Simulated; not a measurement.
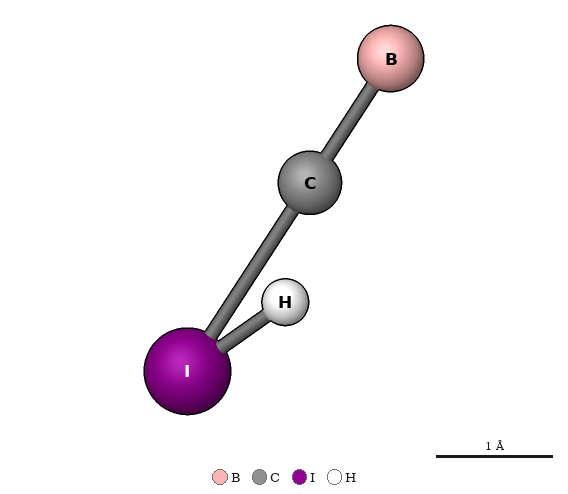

Starting geometry of the run.

Input:

```yaml
crystal:
  periodic: [false, false, false]
  atoms:
    - {symbol: B, position_ang: [-0.429708, 0.608329, -0.437415]}
    - {symbol: C, position_ang: [0.226438, -0.320558, 0.230578]}
    - {symbol: I, position_ang: [1.221817, -1.729704, 1.243715]}
    - {symbol: H, position_ang: [0.882561, -1.142156, 0.365037]}
basis:
  gaussian: {orbitals: def2-SVPD}
total_charge: -1
hamiltonian: {xc: pbe, dispersion: d4}
relax: {f_tol: 0.03, max_steps: 250}
```

It was started with:

```sh
dft run in.yaml --threads 2 --pin off --events-out ev --progress --plain --max-ram 4352MiB
```

Output (its end):

```
773 factors; their error is unknown
mean field -9824.05617257 eV, -361.0274053575 hartree, gradient 1.8e-5 eV, S^2 0.000000; 1 other end points of the search recorded, 0 dependent functions left out
the calculation of the forces begins
reference -9824.05621580 eV, -361.0274069462 hartree; 19, 19 occupied and 64, 64 virtual orbitals, 773 factors
Total energy: -9824.16794693 eV, -361.0315129896 hartree
Atom 0 at    -0.472153     0.532133     0.197029 Å, force     0.008075    -0.012065     0.011368 eV/Å
Atom 1 at     0.462008    -0.567132     0.038124 Å, force     0.006103    -0.006324    -0.005294 eV/Å
Atom 2 at     0.912731    -1.499810     1.961660 Å, force    -0.009419     0.013768    -0.011746 eV/Å
Atom 3 at     0.998522    -1.049280    -0.794898 Å, force    -0.004759     0.004621     0.005672 eV/Å
Dipole moment:     0.895619    -1.244177     0.793659 e Å
```

Cost: the run behind this (4 atoms in its input) needed 17 s (wall time) on 2 threads of Arm Neoverse V1. The host was shared with other jobs. The program was a development build.
